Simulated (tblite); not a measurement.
Run report: C$_{2}$H$_{4}$O, geometry relaxation

System: C$_{2}$H$_{4}$O, SMILES CC=O.
Method: GFN2-xTB geometry optimisation, gas phase (tblite 0.8.0).

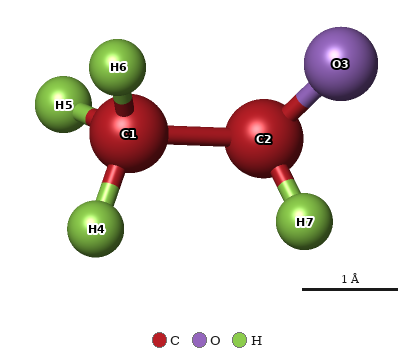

*The starting structure (ball-and-stick view, seen on its broad side; atoms are numbered from 1 in the order of the input).*

**Summary**

- outcome: converged
- total energy: −281.8203 eV
- hardware: 1 CPU thread, shared host
- peak memory: 0.46 GiB

**Input file**
```
{"job": {"kind": "relax", "xc": "GFN2-xTB", "basis": "xTB"}, "charge": 0, "multiplicity": 1}
C     -0.404800     0.147800     0.004700
C      0.787000    -0.754500     0.341100
O      1.856200    -0.456000    -0.210300
H     -0.896700     0.525700     0.921700
H     -1.177100    -0.472500    -0.497100
H     -0.152700     1.017300    -0.646000
H      1.094000    -0.420700     1.313700
```

The first line tells a small driver script what to run in tblite; the rest is the geometry in Å.

Run as:
```bash
OMP_NUM_THREADS=1 python <driver script> task.json out
```

**Output**
```
step      E/eV     max force
  0    -279.59151    6.554
  1    -280.50210    4.769
  2    -281.53650    1.549
  3    -281.62271    0.696
  4    -281.64993    0.719
  5    -281.68570    0.918
  6    -281.71880    0.908
  7    -281.76075    0.520
  8    -281.77391    0.247
  9    -281.77747    0.184
 10    -281.78152    0.165
 11    -281.78345    0.116
 12    -281.78406    0.068
 13    -281.78427    0.041
 14    -281.78440    0.036
 15    -281.78450    0.033
 16    -281.78462    0.051
 17    -281.78483    0.071
 18    -281.78524    0.094
 19    -281.78604    0.107
 20    -281.78762    0.157
 21    -281.79014    0.219
 22    -281.79358    0.221
 23    -281.79960    0.227
 24    -281.79312    0.866
 25    -281.80403    0.215
 26    -281.80674    0.187
 27    -281.81175    0.531
 28    -281.81446    0.085
 29    -281.81533    0.095
 30    -281.81654    0.346
 31    -281.81770    0.224
 32    -281.81929    0.126
 33    -281.81979    0.116
 34    -281.82013    0.064
 35    -281.82026    0.026
 36    -281.82031    0.015
 37    -281.82032    0.021
 38    -281.82033    0.010
 39    -281.82034    0.005
```

**Trajectory as extended XYZ (Å, eV, eV/Å), 14 of the 40 frames kept, from step=0 to step=39**
```
7
Properties=species:S:1:pos:R:3:forces:R:3 step=0 energy=-279.59151
C    -0.4048    0.1478    0.0047   -1.7260  -1.1630  -0.7380
C     0.7870   -0.7545    0.3411    1.9340   6.2050   0.8420
O     1.8562   -0.4560   -0.2103    0.3160  -1.9960  -2.6360
H    -0.8967    0.5257    0.9217    0.5060  -0.3270  -0.3600
H    -1.1771   -0.4725   -0.4971    0.2190   0.5430  -0.0180
H    -0.1527    1.0173   -0.6460    0.0780  -0.9690   0.3610
H     1.0940   -0.4207    1.3137   -1.3270  -2.2950   2.5500
7
Properties=species:S:1:pos:R:3:forces:R:3 step=3 energy=-281.62271
C    -0.4436    0.1317   -0.0068    0.4060   0.2230   0.2140
C     0.9042   -0.4256    0.3633    0.0090  -0.0620   0.6250
O     1.8518   -0.5694   -0.3513   -0.1700  -0.1740  -0.2480
H    -0.8810    0.5086    0.9046   -0.3400   0.1020   0.1640
H    -1.1866   -0.4764   -0.5207    0.5070  -0.2300   0.0070
H    -0.1624    0.9632   -0.6337   -0.3580   0.3660  -0.4720
H     1.0234   -0.5449    1.4725   -0.0540  -0.2240  -0.2920
7
Properties=species:S:1:pos:R:3:forces:R:3 step=6 energy=-281.71880
C    -0.4112    0.1683    0.0150   -0.3720   0.3130  -0.1130
C     0.9242   -0.3999    0.3996   -0.2480  -0.1690  -0.8570
O     1.8182   -0.6016   -0.3777   -0.1050  -0.0190   0.3580
H    -0.9180    0.5195    0.9150   -0.0100   0.1090  -0.2100
H    -1.1136   -0.5026   -0.5156    0.7020   0.0170   0.3100
H    -0.2096    0.9928   -0.6803   -0.1950  -0.0860   0.1960
H     1.0158   -0.5893    1.4718    0.2290  -0.1650   0.3170
7
Properties=species:S:1:pos:R:3:forces:R:3 step=9 energy=-281.77747
C    -0.4080    0.2142    0.0237    0.0040  -0.0960  -0.0160
C     0.9093   -0.3992    0.3911    0.0360   0.0720   0.0630
O     1.7977   -0.6263   -0.3795    0.0080  -0.0230   0.0100
H    -0.9465    0.5404    0.9074    0.0150   0.1610  -0.0780
H    -1.0139   -0.5273   -0.4911   -0.0230  -0.1820   0.0120
H    -0.2577    1.0151   -0.6983    0.0120   0.0920   0.1570
H     1.0250   -0.6295    1.4744   -0.0520  -0.0250  -0.1470
7
Properties=species:S:1:pos:R:3:forces:R:3 step=12 energy=-281.78406
C    -0.4097    0.2120    0.0223    0.0240   0.0010   0.0060
C     0.9103   -0.3931    0.3905    0.0070  -0.0370   0.0020
O     1.7968   -0.6309   -0.3787    0.0320   0.0340  -0.0500
H    -0.9481    0.5593    0.8973   -0.0130   0.0180   0.0020
H    -1.0023   -0.5483   -0.4851   -0.0230  -0.0230   0.0210
H    -0.2625    1.0257   -0.6834    0.0090   0.0160  -0.0200
H     1.0212   -0.6376    1.4647   -0.0360  -0.0090   0.0390
7
Properties=species:S:1:pos:R:3:forces:R:3 step=15 energy=-281.78450
C    -0.4088    0.2110    0.0221   -0.0070   0.0050  -0.0030
C     0.9115   -0.3959    0.3897   -0.0030   0.0130  -0.0070
O     1.7991   -0.6271   -0.3810   -0.0060   0.0210   0.0210
H    -0.9481    0.5616    0.8965    0.0120   0.0010  -0.0090
H    -1.0050   -0.5502   -0.4825    0.0060   0.0130   0.0270
H    -0.2608    1.0263   -0.6834    0.0030  -0.0260  -0.0110
H     1.0180   -0.6384    1.4664   -0.0050  -0.0270  -0.0180
7
Properties=species:S:1:pos:R:3:forces:R:3 step=18 energy=-281.78524
C    -0.4069    0.2137    0.0222    0.0030  -0.0200   0.0090
C     0.9114   -0.3971    0.3880   -0.0210   0.0560   0.0730
O     1.8025   -0.6140   -0.3819    0.0230  -0.0010   0.0290
H    -0.9468    0.5689    0.8926    0.0180   0.0300   0.0450
H    -1.0038   -0.5536   -0.4680   -0.0380  -0.0220  -0.0350
H    -0.2598    1.0216   -0.6898   -0.0020  -0.0060  -0.0420
H     1.0092   -0.6522    1.4647    0.0160  -0.0370  -0.0790
7
Properties=species:S:1:pos:R:3:forces:R:3 step=21 energy=-281.79014
C    -0.3993    0.2246    0.0223   -0.0890  -0.0550  -0.0270
C     0.9095   -0.3902    0.3856    0.1320  -0.0380   0.0110
O     1.8347   -0.5100   -0.3683   -0.0330  -0.0040   0.2160
H    -0.9231    0.6305    0.8783    0.0700   0.1460   0.1130
H    -1.0194   -0.5777   -0.3733   -0.0630  -0.0160  -0.1560
H    -0.2481    0.9748   -0.7479   -0.1200   0.0010  -0.0520
H     0.9516   -0.7647    1.4311    0.1040  -0.0340  -0.1050
7
Properties=species:S:1:pos:R:3:forces:R:3 step=24 energy=-281.79312
C    -0.4075    0.2258    0.0167   -0.0350  -0.0510  -0.0380
C     0.9035   -0.3801    0.3867    0.6280  -0.2270  -0.3290
O     1.8985   -0.3328   -0.2971   -0.6260  -0.0190   0.5980
H    -0.8554    0.7481    0.8695    0.1530  -0.0460  -0.3010
H    -1.0759   -0.6056   -0.2486    0.1100   0.3070  -0.0200
H    -0.2409    0.8814   -0.8438   -0.3330  -0.0890   0.2300
H     0.8834   -0.9495    1.3444    0.1020   0.1240  -0.1420
7
Properties=species:S:1:pos:R:3:forces:R:3 step=27 energy=-281.81175
C    -0.4074    0.2155    0.0140    0.0150  -0.0180  -0.0500
C     0.9084   -0.3967    0.3841    0.3240  -0.0060  -0.0790
O     1.9202   -0.2972   -0.2598   -0.4130  -0.0740   0.3250
H    -0.8208    0.7767    0.8570    0.0680  -0.1600  -0.1740
H    -1.0990   -0.5896   -0.2494    0.0390   0.1160   0.1330
H    -0.2812    0.8630   -0.8533   -0.0410   0.0030   0.0930
H     0.8856   -0.9845    1.3353    0.0070   0.1400  -0.2480
7
Properties=species:S:1:pos:R:3:forces:R:3 step=30 energy=-281.81654
C    -0.4047    0.2118    0.0098   -0.0340  -0.0020  -0.0180
C     0.9094   -0.3981    0.3845    0.2170   0.0230  -0.1150
O     1.9254   -0.2842   -0.2466   -0.2550  -0.0650   0.2250
H    -0.8087    0.7793    0.8490    0.0290  -0.0900  -0.0650
H    -1.1084   -0.5853   -0.2367    0.0400   0.0480   0.0920
H    -0.2876    0.8581   -0.8570    0.0050   0.0080   0.0220
H     0.8804   -0.9944    1.3248   -0.0010   0.0780  -0.1410
7
Properties=species:S:1:pos:R:3:forces:R:3 step=33 energy=-281.81979
C    -0.4030    0.2097    0.0028   -0.0290   0.0160   0.0120
C     0.9097   -0.3960    0.3828    0.0600  -0.0230  -0.0960
O     1.9373   -0.2533   -0.2169   -0.0320  -0.0060   0.0590
H    -0.7867    0.7924    0.8371   -0.0100   0.0150   0.0300
H    -1.1205   -0.5845   -0.1998    0.0250   0.0040  -0.0010
H    -0.2959    0.8446   -0.8731    0.0010  -0.0270   0.0020
H     0.8650   -1.0256    1.2950   -0.0160   0.0220  -0.0050
7
Properties=species:S:1:pos:R:3:forces:R:3 step=36 energy=-281.82031
C    -0.4038    0.2095    0.0011    0.0070  -0.0030   0.0080
C     0.9100   -0.3979    0.3785   -0.0010   0.0030   0.0030
O     1.9463   -0.2336   -0.1984   -0.0030   0.0030  -0.0070
H    -0.7744    0.8046    0.8340    0.0030   0.0010   0.0010
H    -1.1263   -0.5840   -0.1825    0.0090   0.0040  -0.0060
H    -0.3020    0.8331   -0.8832   -0.0010  -0.0130   0.0070
H     0.8560   -1.0444    1.2784   -0.0130   0.0040  -0.0060
7
Properties=species:S:1:pos:R:3:forces:R:3 step=39 energy=-281.82034
C    -0.4035    0.2098    0.0021   -0.0010  -0.0020   0.0000
C     0.9100   -0.3975    0.3785   -0.0010   0.0010   0.0050
O     1.9455   -0.2344   -0.2001    0.0000  -0.0010  -0.0010
H    -0.7753    0.8044    0.8346    0.0030  -0.0010  -0.0010
H    -1.1247   -0.5842   -0.1836    0.0010   0.0000   0.0000
H    -0.3014    0.8325   -0.8825   -0.0020   0.0010  -0.0010
H     0.8551   -1.0433    1.2788   -0.0010   0.0010  -0.0030
```

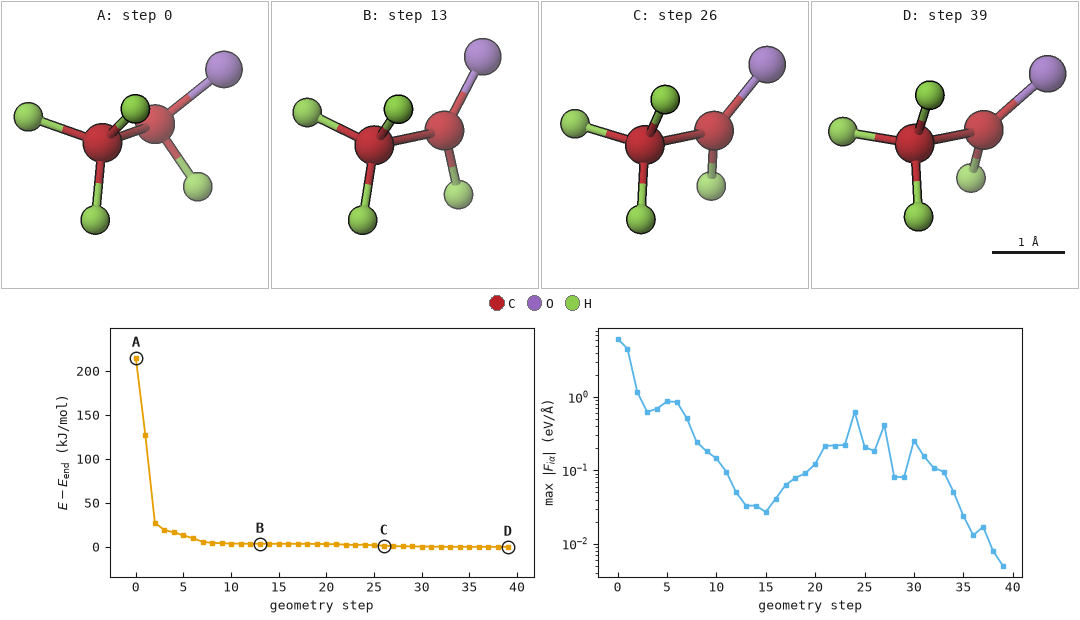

*Frames of the relaxation (ball-and-stick view, seen at a tilt) above the curves, on which the letters mark them (steps are counted from 0).*

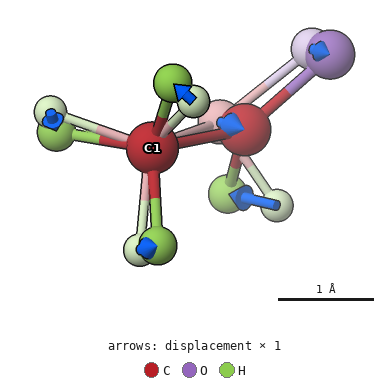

*Start (faint) and end (solid) with the displacements as blue arrows, at true length (ball-and-stick view, seen at a tilt). The two geometries are laid on each other by the best rigid fit.*

The atom that moves furthest after the best rigid fit is H7 (0.71 Å). Largest moves by element: H 0.71 Å, C 0.37 Å, O 0.26 Å. Distances before and after: C2–O3 1.239 → 1.197 Å, C1–C2 1.532 → 1.495 Å, C2–H7 1.073 → 1.109 Å, C1–H4 1.107 → 1.089 Å. Among the angles that change: O3–C2–H7 94.7° → 120.9°, C1–C2–O3 115.6° → 125.6°, C1–C2–H7 103.8° → 113.4°. Over 39 geometry steps the energy falls by 215.0 kJ/mol. Largest force component: 6.2 eV/Å at the start, 0.005 eV/Å at the end. (Atoms are counted from 1 in the order of the input.)

Cost: a run of the GFN2-xTB geometry optimisation behind this (7 atoms in its input) needed 0.03 s of wall time on one thread of Intel Xeon Platinum 8488C. The machine was shared, so the time is rough.
